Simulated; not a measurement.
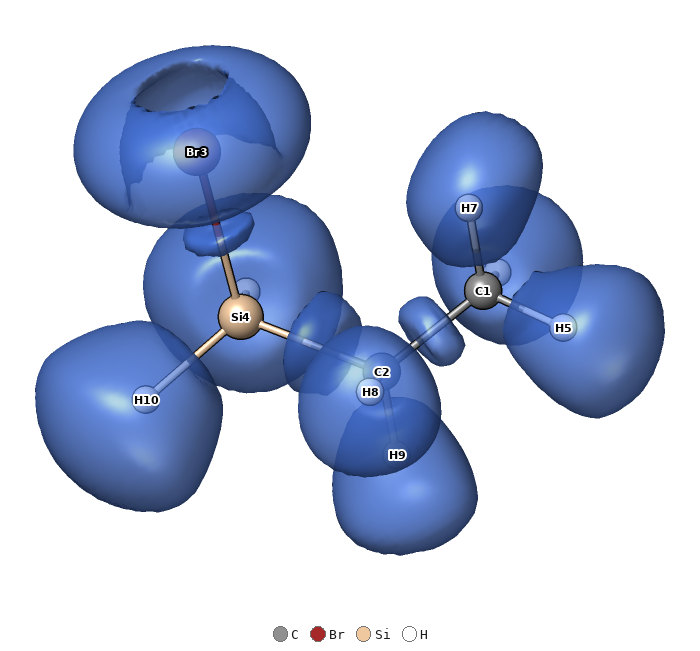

C₂H₇BrSi. Isosurface of the ELF at 0.8 (blue), seen across its widest extent. Only the valence region is drawn (cores and ρ < 0.01 e/Å³ removed).

Geometry: PBE0-D3(BJ)/def2-SVP.

The calculation used isolated molecule in a Gaussian basis; Kohn-Sham density functional theory, functional PBE0.

```json
{"atom": "C", "x (Å)": "-0.1003", "y (Å)": "2.7843", "z (Å)": "-0.1038"}
{"atom": "C", "x (Å)": "0.7222", "y (Å)": "1.5201", "z (Å)": "-0.3303"}
{"atom": "Br", "x (Å)": "1.0126", "y (Å)": "0.9534", "z (Å)": "2.9731"}
{"atom": "Si", "x (Å)": "0.4619", "y (Å)": "0.1738", "z (Å)": "0.9482"}
{"atom": "H", "x (Å)": "0.0947", "y (Å)": "3.5359", "z (Å)": "-0.8840"}
{"atom": "H", "x (Å)": "-1.1810", "y (Å)": "2.5717", "z (Å)": "-0.1125"}
{"atom": "H", "x (Å)": "0.1360", "y (Å)": "3.2442", "z (Å)": "0.8681"}
{"atom": "H", "x (Å)": "1.8014", "y (Å)": "1.7499", "z (Å)": "-0.3536"}
{"atom": "H", "x (Å)": "0.4879", "y (Å)": "1.0652", "z (Å)": "-1.3103"}
{"atom": "H", "x (Å)": "1.3231", "y (Å)": "-1.0124", "z (Å)": "0.6750"}
{"atom": "H", "x (Å)": "-0.9678", "y (Å)": "-0.2479", "z (Å)": "1.0163"}
```

Question: Identify the bonds, lone pairs and shells in this picture.

Answer: At this value the surface marks out one region between bonded Br–Si atoms (shared pairs), one region between bonded C–C atoms (shared pairs), one region between bonded C–Si atoms (shared pairs), seven regions around hydrogen nuclei and one ring or bowl of non-bonding electrons around Br.

Values along some short contacts:
C–C (1.53 Å): the ELF peaks at about 0.95 between the atoms, as expected for a shared electron pair. C–Si (1.87 Å): the ELF peaks at about 0.95 between the atoms (localised, covalent bonding).

The run behind this (11 atoms in its input) needed 9 s on 2 threads of Arm Neoverse V2. Command: `dft run input.yaml --threads 2 --pin off --max-ram 4350MiB --events-out events.jsonl --progress --plain --runs-dir runs`. The host was shared, so the time is rough. The program was a development build.
